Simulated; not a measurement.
## V2NS2 MXene monolayer in a perpendicular field

Aim: how the V2NS2 MXene monolayer screens a field along its normal, and what the field does to its bands. A positive field points along +c.

Program: an electronic-structure code. Level of theory: plane-wave DFT, PBE-D3(BJ), built-in PAW. Results are calculated unless marked as measured.

### 1. The starting structure

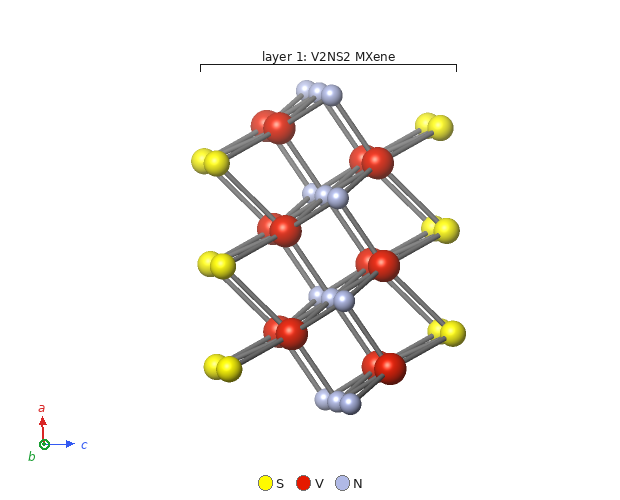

The starting structure, seen from the side, with the c axis across the page (sulfur yellow, vanadium red, nitrogen light blue). 3×2×1 cells are drawn. Some periodic images of atoms are drawn too.

The cell holds 5 atoms: 2 S, 2 V and 1 N. Its edges and angles: a = 2.941 Å, b = 2.941 Å, c = 42.589 Å, α = 90.0°, β = 90.0°, γ = 120.0°. Vacuum lies along c.

### 2. Relaxation

The starting cell is a guess, so the in-plane lattice and the atoms are relaxed first, with the slab cut off from its images along the normal.

Input file input.yaml:

```yaml
crystal:
  lattice:
    - [2.940652, 0.0, 0.0]
    - [-1.470326, 2.5466793357, 0.0]
    - [0.0, 0.0, 42.589237261]
  atoms:
    - { symbol: S, position: [0.3333333333, 0.6666666667, 0.4320340345] }
    - { symbol: V, position: [0.6666666667, 0.3333333333, 0.4727559588], spin: 2.0 }
    - { symbol: "N", position: [0.0, 0.0, 0.5] }
    - { symbol: V, position: [0.3333333333, 0.6666666667, 0.5272440412], spin: 2.0 }
    - { symbol: S, position: [0.6666666667, 0.3333333333, 0.5679659655] }
  periodic: [true, true, false]
magnetization:
  spin_polarized: true
kpoints:
  mp_grid: { grid: [12, 12, 1] }
hamiltonian:
  xc: pbe
  dispersion: d3bj
scf:
  occupations: { method: fermi_dirac, width: 0.05 }
  convergence: { dr2_threshold: 1.0e-09 }
relax:
  f_tol: 0.004
  max_steps: 90
  cell: {}
output:
  write_potential: true
  write_density: true
  volumetric_format: npy
```

Command:

```bash
> dft run input.yaml --threads 2 --pin off --max-ram 3072MiB --backend cpu --events-out ev --progress --plain --runs-dir out
```

Numbers of over 12 decimals in the logs are rounded to 6 here.

What it wrote:

```text
Warning: relax.cell: scf.convergence.dr2_threshold = 1e-9 eV is looser than the 2.00561561724e-10 eV advised for a relaxation that steers and ends on the stress (1e-10 eV for each atom of the cell: 5, times the square of relax.cell.stress_2d_tol = 0.05 N/m over 15.8 Å (the atoms' height at the walk's start and 5 Å past either face), 3.167e-2 GPa, over a crystal's default 0.05). What an SCF threshold leaves in a stress goes as its square root, and in the free energy as the threshold itself, and one threshold admits the most on a small cell: [figures from the program's tests cut] Set scf.convergence.dr2_threshold to 2.00561561724e-10 eV or tighter. [rest of the remark cut]
Engine: dft, x86_64-unknown-linux-gnu
Pseudopotentials: kind: paw
Pseudopotential: S, paw, valence charge 6, recommended cutoff 420 eV (normal), S.paw
Pseudopotential: V, paw, valence charge 13, recommended cutoff 420 eV (normal), V.paw
Pseudopotential: N, paw, valence charge 5, recommended cutoff 420 eV (normal), N.paw
Functional definition: PBE
  parameter kappa = 0.804
  parameter beta = 0.066725
  exchange = pbe_x(kappa = kappa, mu = beta*pi^2/3)
  correlation = pbe_c(beta = beta)
Crystal: 5 atoms, lattice volume = 318.946 Å³
Basis set: ecut = 420 eV, 6143 PW (Γ), exchange–correlation on 40×40×576 points (8 copies of the dense FFT grid, shifted against one another)
Bands: 29, of which v1, the nominal top of the filled ones, is band 22 counted from 1 (21 counted from 0)
Symmetry: 12 space group operations
Space group: P-3m1 (ITA 164), of the structure as read, at distance tolerance 6.8e-5 Å
Magnetic group: BNS 164.85 (UNI 1315), of the structure as read, at distance tolerance 6.8e-5 Å
k-points: 19 of 144
Non-local potential: S, projectors of the file, l = 0: 2, l = 1: 2, l = 2: 2
Non-local potential: V, projectors of the file, l = 0: 3, l = 1: 2, l = 2: 3, l = 3: 1
Non-local potential: N, projectors of the file, l = 0: 2, l = 1: 2, l = 2: 1
PAW form: soft (Blöchl's): semilocal exchange-correlation on the pseudo side does not see the compensation charge
PAW one-centre angular grid: S, 110 points (default); XC on 64 Gauss nodes
PAW one-centre angular grid: V, 590 points (default); XC on 64 Gauss nodes
PAW one-centre angular grid: N, 110 points (default); XC on 64 Gauss nodes
Initial density: superposition of atomic densities (neutral atoms: chi_scale 0, normalization atom)
Starting moments: Σ|m| = 4 μB on 2 of 5 sites
Initial wavefunctions: pseudopotential atomic-orbital guess
Functional: x = pbe(κ = 0.804, μ = 0.219515), c = pbe(β = 0.066725)
SCF iter   1: F=—  HF=-8021.091261 eV  |F-HF|=—  |Δ(HF+E_count)|=         —  Δρ=3.85e-2 (↑3.85e-2 ↓2.46e-2)  dr2=1.32e1  dr2_m=1.02e0  M=1.909 μB ∫|m|=2.693 μB  β_m=0.30  ethr=3.10e-3  ⟨swp⟩=16.5  Hψ=9212  notcnv=0
Mixer restart at iter 1: flushing history
preconditioner: auto → LDOS  [metal: Δε(μ)=0.018 eV  Ē_g=9.091 eV  σ=0.050 eV  W_gap=0.09  n_scr=26 (ndim 8)  ℏωp=10.8 eV  f_vac=0.770  D(μ)=4.29/eV (n_scr^D=20)]
spin=Collinear: LDOS preconditioning applied to the charge; magnetization (m = ρ↑ − ρ↓) channel mixes plain (no charge-response kernel on spin).
SCF iter   2: F=—  HF=-8019.681076 eV  |F-HF|=—  |Δ(HF+E_count)|=    1.41e0  Δρ=2.85e-2 (↑2.85e-2 ↓1.81e-2)  dr2=6.64e0  dr2_m=6.11e-1  M=1.711 μB ∫|m|=2.567 μB  β_m=0.60  ethr=3.10e-3  ⟨swp⟩=3.2  Hψ=2207  notcnv=0  defer=37
SCF iter   3: F=—  HF=-8018.742400 eV  |F-HF|=—  |Δ(HF+E_count)|=   9.39e-1  Δρ=6.71e-3 (↑6.01e-3 ↓6.71e-3)  dr2=1.43e-1  dr2_m=8.82e-2  M=1.191 μB ∫|m|=1.953 μB  β_m=0.60  ethr=3.10e-3  ⟨swp⟩=4.0  Hψ=2895  notcnv=0  defer=33
SCF iter   4: F=—  HF=-8019.155983 eV  |F-HF|=—  |Δ(HF+E_count)|=         —  Δρ=1.53e-2 (↑1.47e-2 ↓1.53e-2)  dr2=1.64e-2  dr2_m=6.51e-1  M=0.261 μB ∫|m|=0.572 μB  β_m=1.00  ethr=3.32e-4  ⟨swp⟩=3.5  Hψ=2515  notcnv=0  defer=29  κ⁻¹=1.0e-2(r=2)
SCF iter   5: F=—  HF=-8019.016229 eV  |F-HF|=—  |Δ(HF+E_count)|=   1.40e-1  Δρ=3.17e-3 (↑2.76e-3 ↓3.17e-3)  dr2=1.34e-2  dr2_m=2.45e-2  M=0.122 μB ∫|m|=0.238 μB  β_m=0.60  ethr=1.16e-4  ⟨swp⟩=4.0  Hψ=2978  notcnv=0  defer=29
SCF iter   6: F=—  HF=-8019.014173 eV  |F-HF|=—  |Δ(HF+E_count)|=   2.06e-3  Δρ=1.93e-3 (↑1.42e-3 ↓1.93e-3)  dr2=3.68e-3  dr2_m=7.80e-3  M=0.074 μB ∫|m|=0.147 μB  β_m=0.80  ethr=3.12e-5  ⟨swp⟩=4.0  Hψ=2403  notcnv=0  defer=4
SCF iter   7: F=—  HF=-8019.014984 eV  |F-HF|=—  |Δ(HF+E_count)|=   8.12e-4  Δρ=4.17e-4 (↑3.74e-4 ↓4.17e-4)  dr2=2.51e-3  dr2_m=1.39e-4  M=0.011 μB ∫|m|=0.018 μB  β_m=0.72  ethr=8.56e-6  ⟨swp⟩=3.4  Hψ=2642  notcnv=0  defer=4
SCF iter   8: F=—  HF=-8019.014735 eV  |F-HF|=—  |Δ(HF+E_count)|=   2.50e-4  Δρ=1.23e-4 (↑9.31e-5 ↓1.23e-4)  dr2=1.54e-4  dr2_m=3.24e-6  M=0.002 μB ∫|m|=0.003 μB  β_m=0.76  ethr=5.84e-6  ⟨swp⟩=2.8  Hψ=1838  notcnv=0
SCF iter   9: F=—  HF=-8019.014746 eV  |F-HF|=—  |Δ(HF+E_count)|=   1.17e-5  Δρ=2.83e-5 (↑2.71e-5 ↓2.83e-5)  dr2=8.80e-6  dr2_m=9.42e-7  M=0.002 μB ∫|m|=0.002 μB  β_m=0.77  ethr=3.59e-7  ⟨swp⟩=3.3  Hψ=2350  notcnv=0
SCF iter  10: F=—  HF=-8019.014749 eV  |F-HF|=—  |Δ(HF+E_count)|=   2.80e-6  Δρ=1.06e-5 (↑1.06e-5 ↓1.01e-5)  dr2=2.15e-7  dr2_m=2.46e-7  M=0.001 μB ∫|m|=0.001 μB  β_m=0.83  ethr=2.05e-8  ⟨swp⟩=3.2  Hψ=2354  notcnv=0
SCF iter  11: F=—  HF=-8019.014750 eV  |F-HF|=—  |Δ(HF+E_count)|=   8.71e-7  Δρ=4.81e-6 (↑2.74e-6 ↓4.81e-6)  dr2=2.82e-8  dr2_m=3.49e-8  M=0.000 μB ∫|m|=0.000 μB  β_m=0.87  ethr=5.00e-10  ⟨swp⟩=3.6  Hψ=2686  notcnv=0
SCF iter  12: F=—  HF=-8019.014750 eV  |F-HF|=—  |Δ(HF+E_count)|=   8.26e-8  Δρ=1.01e-6 (↑1.01e-6 ↓8.36e-7)  dr2=2.08e-9  dr2_m=1.88e-9  M=0.000 μB ∫|m|=0.000 μB  β_m=0.90  ethr=6.57e-11  ⟨swp⟩=3.2  Hψ=2489  notcnv=0
SCF iter  13: F=—  HF=-8019.014750 eV  |F-HF|=—  |Δ(HF+E_count)|=   5.65e-9  Δρ=2.98e-7 (↑2.98e-7 ↓2.75e-7)  dr2=6.88e-10  dr2_m=1.37e-10  M=-0.000 μB ∫|m|=0.000 μB  β_m=0.84  ethr=4.83e-12  ⟨swp⟩=3.7  Hψ=2631  notcnv=0
SCF iter  14: F=-8019.014750 eV  HF=-8019.014750 eV  |F-HF|=1.76e-9  |Δ(HF+E_count)|=  3.82e-10  Δρ=8.60e-8 (↑8.60e-8 ↓6.90e-8)  dr2=4.09e-11  dr2_m=4.16e-12  M=-0.000 μB ∫|m|=0.000 μB  ethr=1.60e-12  ⟨swp⟩=8.3  Hψ=8210  notcnv=0
WARN: the starting moments were not kept: the SCF closed with an absolute magnetisation of 5.8e-6 μB, where they sum to 4 μB in size (2 sites). That is at most 0.1 of that sum. Measured as dr2_m measures the in/out step, that magnetisation stands 6.0e-12 eV from none, at or under the dr2_threshold of 1.0e-9 eV: it is no larger than a step whose dr2_m would equal this threshold. The system may hold no moment; this SCF [...]
SCF 1 converged in 14 iterations: F = -8019.014750 eV  dr2 = 4.09e-11
[...]
relax step   5: F+E_penalty+E_count = -8019.47746239 eV  Δ(F+E_penalty+E_count) = +1.964e-5 eV  max|allowed force component| = 4.574e-3 eV/Å  Δτ_max = 0.0045 Å  P = -0.039 N/m  Ω = 340.222 Å³  energy of the carried Pulay correction = -4.959e-3 eV  fix = [c, alpha, beta]  reactions: c -0.000 N/m  (8 SCF iters, accepted)
[...]
relax step   6: F+E_penalty+E_count = -8019.47751031 eV  Δ(F+E_penalty+E_count) = -4.792e-5 eV  max|allowed force component| = 7.943e-4 eV/Å  Δτ_max = 0.0010 Å  P = +0.007 N/m  Ω = 340.052 Å³  energy of the carried Pulay correction = -4.920e-3 eV  fix = [c, alpha, beta]  reactions: c +0.000 N/m  (7 SCF iters, accepted)
[...]
relax step   7: F+E_penalty+E_count = -8019.48482231 eV  Δ(F+E_penalty+E_count) = -7.312e-3 eV  max|allowed force component| = 9.446e-4 eV/Å  Δτ_max = 0.0000 Å  P = +0.170 N/m  Ω = 340.052 Å³  fix = [c, alpha, beta]  reactions: c +0.000 N/m  stress off target by 1.70e-1 N/m on what of the cell is left free  SCF on the basis re-selected at this cell (its energy is not comparable with the rows above)  (6 SCF iters)
[...]
relax step   8: F+E_penalty+E_count = -8019.48477425 eV  Δ(F+E_penalty+E_count) = +4.806e-5 eV  max|allowed force component| = 1.987e-3 eV/Å  Δτ_max = 0.0013 Å  P = -0.005 N/m  Ω = 340.510 Å³  energy of the carried Pulay correction = -1.058e-4 eV  fix = [c, alpha, beta]  reactions: c -0.000 N/m  (8 SCF iters, accepted)
iter 1 solved again at ethr=1.08e-7 eV; its pass at ethr=3.10e-3 eV (dr2=4.62e-5 eV) is discarded
SCF iter   1: F=—  HF=-8019.484664 eV  |F-HF|=—  |Δ(HF+E_count)|=         —  Δρ=4.31e-6 (↑4.31e-6 ↓4.31e-6)  dr2=2.04e-8  dr2_m=2.19e-12  M=-0.000 μB ∫|m|=0.000 μB  β_m=0.65  ethr=1.08e-7  ⟨swp⟩=6.7  Hψ=14858  notcnv=0
preconditioner: auto → LDOS  [metal: Δε(μ)=0.020 eV  Ē_g=7.832 eV  σ=0.050 eV  W_gap=0.10  n_scr=22 (ndim 8)  ℏωp=10.5 eV  f_vac=0.788  D(μ)=2.85/eV (n_scr^D=16)]
spin=Collinear: LDOS preconditioning applied to the charge; magnetization (m = ρ↑ − ρ↓) channel mixes plain (no charge-response kernel on spin).
SCF iter   2: F=—  HF=-8019.484866 eV  |F-HF|=—  |Δ(HF+E_count)|=   2.02e-4  Δρ=1.57e-6 (↑1.57e-6 ↓1.57e-6)  dr2=1.04e-8  dr2_m=8.54e-13  M=-0.000 μB ∫|m|=0.000 μB  β_m=0.45  ethr=4.74e-11  ⟨swp⟩=5.0  Hψ=3684  notcnv=0
SCF iter   3: F=—  HF=-8019.484875 eV  |F-HF|=—  |Δ(HF+E_count)|=   9.51e-6  Δρ=1.08e-6 (↑1.08e-6 ↓1.08e-6)  dr2=1.68e-9  dr2_m=5.54e-13  M=-0.000 μB ∫|m|=0.000 μB  β_m=0.58  ethr=2.41e-11  ⟨swp⟩=3.3  Hψ=2004  notcnv=0
SCF iter   4: F=-8019.484892 eV  HF=-8019.484891 eV  |F-HF|=9.57e-7  |Δ(HF+E_count)|=   1.58e-5  Δρ=1.83e-7 (↑1.83e-7 ↓1.81e-7)  dr2=1.65e-10  dr2_m=9.08e-14  M=-0.000 μB ∫|m|=0.000 μB  ethr=2.33e-12  ⟨swp⟩=13.1  Hψ=9570  notcnv=0
the starting moments were not kept: the SCF closed with an absolute magnetisation of 9.6e-7 μB, where they sum to 4 μB in size (2 sites). That is at most 0.1 of that sum. Measured as dr2_m measures the in/out step, that magnetisation stands 2.8e-13 eV from none, at or under the dr2_threshold of 1.0e-9 eV: it is no larger than a step whose dr2_m would equal this threshold.
SCF 9 converged in 4 iterations: F = -8019.484892 eV  dr2 = 1.65e-10
relax step   9: F+E_penalty+E_count = -8019.48489215 eV  Δ(F+E_penalty+E_count) = -1.179e-4 eV  max|allowed force component| = 1.998e-3 eV/Å  Δτ_max = 0.0000 Å  P = -0.003 N/m  Ω = 340.510 Å³  fix = [c, alpha, beta]  reactions: c -0.000 N/m  stress off target by 3.08e-3 N/m on what of the cell is left free  SCF on the basis re-selected at this cell (its energy is not comparable with the rows above)  (4 SCF iters)
basis re-selected at this cell: Δ(F+E_penalty+E_count) = -1.179e-4 eV, ΔP = +0.002 N/m vs the last step (what re-selecting the basis moved, of the pressure what is left beyond the Pulay correction that the steps carried, after the strain that the cell walked since its last selection, with what the two solves' SCF thresholds leave and, on support functions, any second-order correction that the steps lacked; it is no m [...]
WARN: The output density's exchange-correlation potential varies sharply where the density is thin. Do not read a vacuum level from v_tot or v_xc, or from such a field of the output density. On a cell that repeats whose density bears no net charge and no dipole along the vacuum's axis use v_es (v_loc + v_h of the components); under efield.dipole_correction with no amplitude use v_es + v_field, which holds any externa [...]
SCF converged after 4 iterations
Magnetization: -0.0000 μB (21.5000 up, 21.5000 down)
Absolute magnetization: 0.0000 μB (∫|ρ↑−ρ↓|, with the PAW one-centre terms)
Spin contamination: 0.0000 ħ² per cell (⟨S²⟩ above its minimum at these occupations)
Per-site moments (μB) at R_I (Å): [(1.3898908979365265e-9, 0.973020), (-2.982680419488626e-7, 0.841292), (7.900912625356595e-8, 0.841292), (-2.982680418551646e-7, 0.841292), (1.389890910902651e-9, 0.973020)]
Free energy (F): -8019.484892 eV
Harris-Foulkes:  -8019.484891 eV  (|F-HF|=9.57e-7)
Internal energy: -8019.461983 eV  (E = F + TS)
E sigma→0 (E₀):  -8019.473438 eV
Entropy (-TS):   -0.022909 eV (-4.582 meV/atom)
Fermi energy:    -5.271626 eV
--- Per-component energies (eV) ---
  E_band       = -1122.547893
  E_kinetic    = 1022.451675
  E_local      = -185191.897859  (includes V_loc(G=0)·N_el)
  E_nonlocal   = 8.729546
  E_hartree    = 92023.299476
  E_xc         = -517.853713
  E_vxc        = -585.723326  (∫ρ·V_xc dr)
  E_paw        = -3552.180966  (= ΣΔE_a)
  E_vpaw       = -422.708893  (= ΣTr[D̂ρ^β])
  E_aug_tail   = 0.000642  (compensation charges beyond the density's cutoff)
  E_ewald      = 88189.811926
  E_disp       = -1.822710  (pairwise vdW)
  E_smearing   = -0.022909  (= −TS)
  E_closure    = -0.000000  (closes the sum)
  Σ components = -8019.484892   (vs F -8019.484892, Δ=0.00e0)
--- Forces (eV/Å), atoms counted from 1 ---
  atom   1  S      0.00000000     0.00000000     0.00023861
  atom   2  V      0.00000000    -0.00000000     0.00199795
  atom   3  N      0.00000000     0.00000000     0.00000000
  atom   4  V     -0.00000000     0.00000000    -0.00199795
  atom   5  S      0.00000000    -0.00000000    -0.00023861
  max |Σ_I F_I| component: 1.85e-17 eV/Å
--- 2D stress c σ (N/m, compression-positive) ---
       -0.003085      -0.000000      -0.000000
       -0.000000      -0.003085      -0.000000
       -0.000000      -0.000000      -0.000000
  P = ½ c Tr σ = -0.0031 N/m
--- Band table (eV; the first three rows and the last of 38) ---
  k-point 0 ↑: bands = [... 18 lower, -6.5037, -6.5037, -5.8409, -5.0612, -5.0612, -4.7421, -4.7421, -4.3331, ... 3 higher]
  k-point 1 ↑: bands = [... 18 lower, -6.7393, -6.6986, -6.0419, -5.0919, -5.0898, -4.7225, -4.5463, -4.0670, ... 3 higher]
  k-point 2 ↑: bands = [... 18 lower, -7.1403, -6.7888, -6.5390, -5.2484, -5.0703, -4.6159, -4.0845, -3.8826, ... 3 higher]
  k-point 18 ↓: bands = [... 18 lower, -8.6925, -8.6925, -5.3941, -5.3941, -5.2644, -4.0932, -4.0932, -3.7755, ... 3 higher]
  the weakly bound empty levels are not read free of the cell's end (no_gap_told)
--- Relaxed structure (7 steps of the walk, 7 accepted, 2 SCFs on fresh bases) ---
  F+E_penalty+E_count = -8019.48489215 eV   max|allowed force component| = 1.998e-3 eV/Å   (the final SCF, on the basis selected at the relaxed cell)
  cell:  # Å, volume = 340.5101 Å³
    - [3.038434, 0, 0]
    - [-1.519217, 2.631361, 0]
    - [0, 0, 42.589237261]
  atoms:
    - { symbol: S, position: [0.333333, 0.666667, 0.438547] }
    - { symbol: V, position: [0.666667, 0.333333, 0.475574] }
    - { symbol: N, position: [0, 0, 0.5] }
    - { symbol: V, position: [0.333333, 0.666667, 0.524426] }
    - { symbol: S, position: [0.666667, 0.333333, 0.561453] }
```

Elapsed: 45 s, on 2 threads of AMD EPYC 9R45, shared host; peak memory 0.87 GiB; 89 s of CPU time.

The steps of the relaxation:

| step | energy less that of the first step (eV) | largest force component (eV/Å) | volume (Å³) |
| --- | --- | --- | --- |
| 1 | 0.0000 | 1.5923 | 318.95 |
| 2 | -0.4115 | 0.3509 | 330.89 |
| 3 | -0.4472 | 0.2420 | 343.39 |
| 4 | -0.4627 | 0.0256 | 339.59 |
| 5 | -0.4627 | 0.0046 | 340.22 |
| 6 | -0.4628 | 0.0008 | 340.05 |
| 7* | -0.4701 | 0.0009 | 340.05 |
| 8 | -0.4700 | 0.0020 | 340.51 |
| 9* | -0.4701 | 0.0020 | 340.51 |

Relaxation steps marked * repeat the geometry before them on a plane-wave basis chosen anew for their cell, so energy and pressure can jump there.

The run keeps the 12 symmetry operations that it works with, so distortions that break them were not tested.

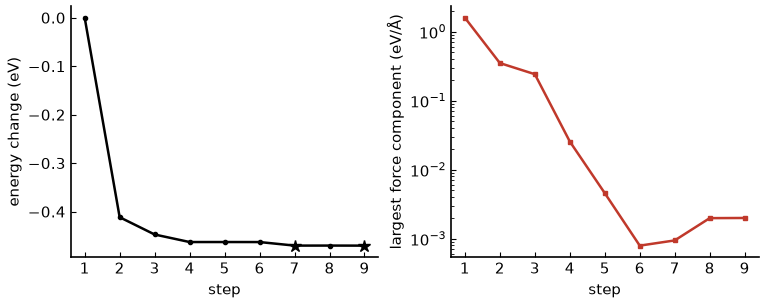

Energy and largest force along the relaxation. Stars mark steps on a basis chosen anew.

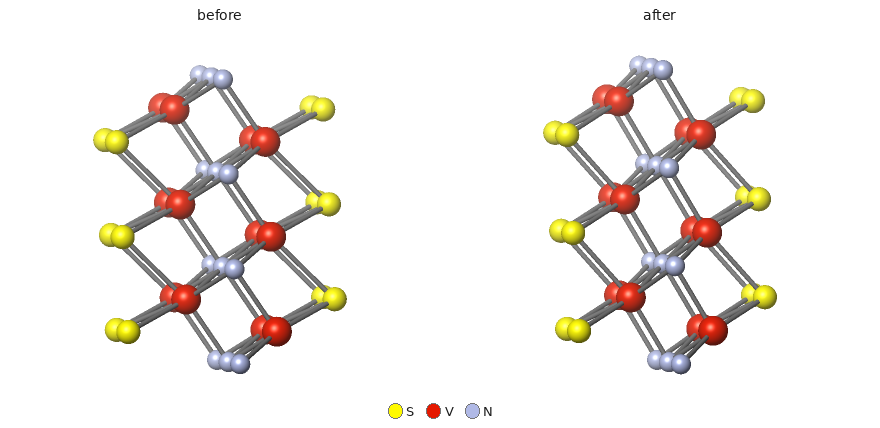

The structure before and after the relaxation, drawn at the same scale.

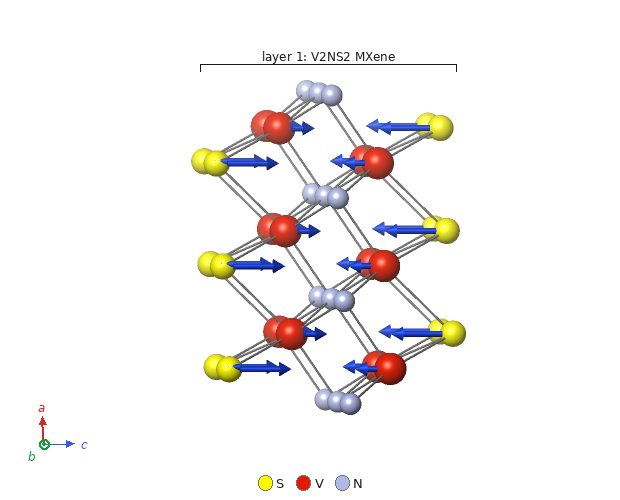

Displacements in the relaxation, exaggerated, measured against the changing cell; the longest in the cell stands for 0.28 Å. 3×2×1 cells are drawn. Some periodic images of atoms are drawn too.

| cell as run | before | after | change |
| --- | --- | --- | --- |
| a (Å) | 2.941 | 3.038 | +3.3 % |
| b (Å) | 2.941 | 3.038 | +3.3 % |

The atoms that moved most (Å, along periodic axes as changes of fractional coordinates times the final cell, across vacuum about the mean position):

| atom | dx | dy | dz | length |
| --- | --- | --- | --- | --- |
| S1 | 0.000 | 0.000 | 0.277 | 0.277 |
| S5 | 0.000 | 0.000 | -0.277 | 0.277 |
| V2 | 0.000 | 0.000 | 0.120 | 0.120 |
| V4 | 0.000 | 0.000 | -0.120 | 0.120 |

Final coordinates:

```xyz
5
Lattice="3.0384 0.0000 0.0000 -1.5192 2.6314 0.0000 0.0000 0.0000 42.5892" Properties=species:S:1:pos:R:3
S     0.0000    1.7542   18.6774
V     1.5192    0.8771   20.2543
N     0.0000    0.0000   21.2946
V     0.0000    1.7542   22.3349
S     1.5192    0.8771   23.9118
```

Numbers from this step:

```yaml
energy_at_zero_smearing: -8019.4734 eV
```

The lattice constant a goes from 2.941 to 3.038 Å.

[end of part 1 of 2]

[Logs are printed without paths, hosts, clocks, repeated set-up lines and the standing remarks that a program may print on its own settings, such as how far it seeks lower states.]

[Hosts, paths, dates, database ids (printed as entryN), source tags and the programs' standing remarks are cut or masked in the printed files.]

[Maps of the electrostatic potential energy from the program leave out the sawtooth potential of an applied field or a dipole correction, so their vacuum need not be flat; planar profiles and work functions include it.]
